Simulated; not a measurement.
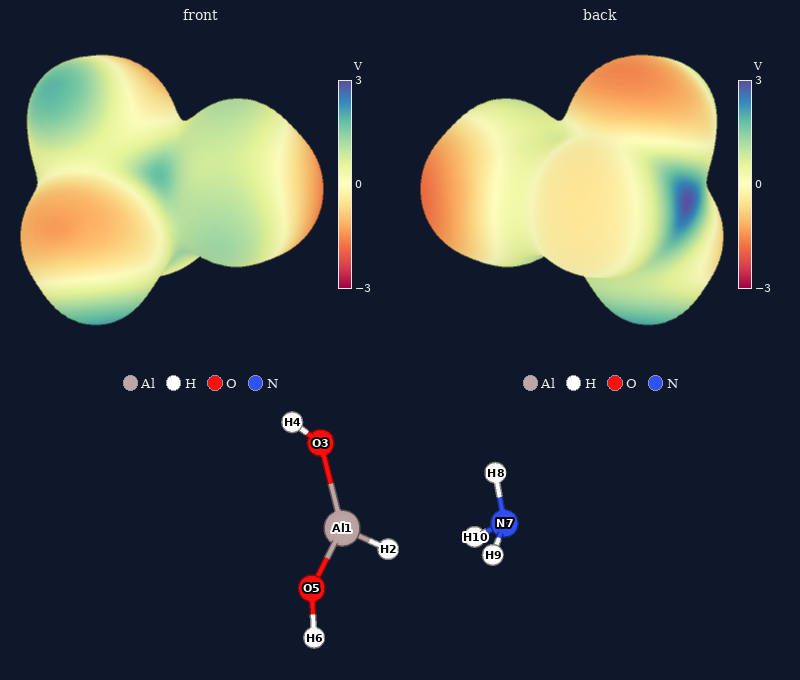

AlH3O2···NH3. The molecular electrostatic potential painted on the density surface at 0.001 e/bohr³, seen from the front and from behind; red is negative and blue positive. The bare structure is drawn below in the same view.

Not at a stationary point (largest force 1.4 eV/Å).

Computed with an electronic-structure code, RHF/def2-SVP.

Input file:

```
crystal:
  periodic: [false, false, false]
  atoms:
    - { symbol: Al, position_ang: [0.0, 0.0, 0.0] }
    - { symbol: H, position_ang: [0.0, 0.0, 1.91] }
    - { symbol: O, position_ang: [1.5415, 0.0, -0.89] }
    - { symbol: H, position_ang: [1.8414, -0.9519, -1.0449] }
    - { symbol: O, position_ang: [-1.5415, 0.0, -0.89] }
    - { symbol: H, position_ang: [-2.0512, -0.8467, -0.6815] }
    - { symbol: "N", position_ang: [0.0995, 2.1044, 0.7] }
    - { symbol: H, position_ang: [0.493, 2.3259, 1.659] }
    - { symbol: H, position_ang: [-0.2465, 2.8877, 0.0753] }
    - { symbol: H, position_ang: [0.0486, 1.0269, 1.8385] }
basis:
  gaussian: { orbitals: def2-SVP }
hamiltonian:
  xc: hf
relax:
  f_tol: 0.15
  max_steps: 25
  restrain:
    - { distance: [0, 6], at: 3.12, k: 30.0 }
    - { distance: [9, 1], at: 1.86, k: 30.0 }
    - { distance: [0, 1], at: 1.56, k: 30.0 }
    - { distance: [9, 6], at: 1.06, k: 30.0 }
output:
  orbitals: {}
```

Run with:

```sh
dft run input.yaml --threads 1 --pin off --max-ram 2048MiB --backend cpu --events-out ev --progress --plain --runs-dir out
```

The fields are those of the run's last geometry, not of the input's.

Q: Describe the electrostatic potential map.

A: The most negative region (about −1.7 V) lies over N7, the most positive (about +2.7 V) over Al1. N7 is a likely acceptor of a hydrogen bond.

Run time: the run behind this (10 atoms in its input) needed 18 s of wall time on one thread of Arm Neoverse V2, with a peak memory of 0.16 GiB. The host was shared, so the time is rough. The program was a development build.
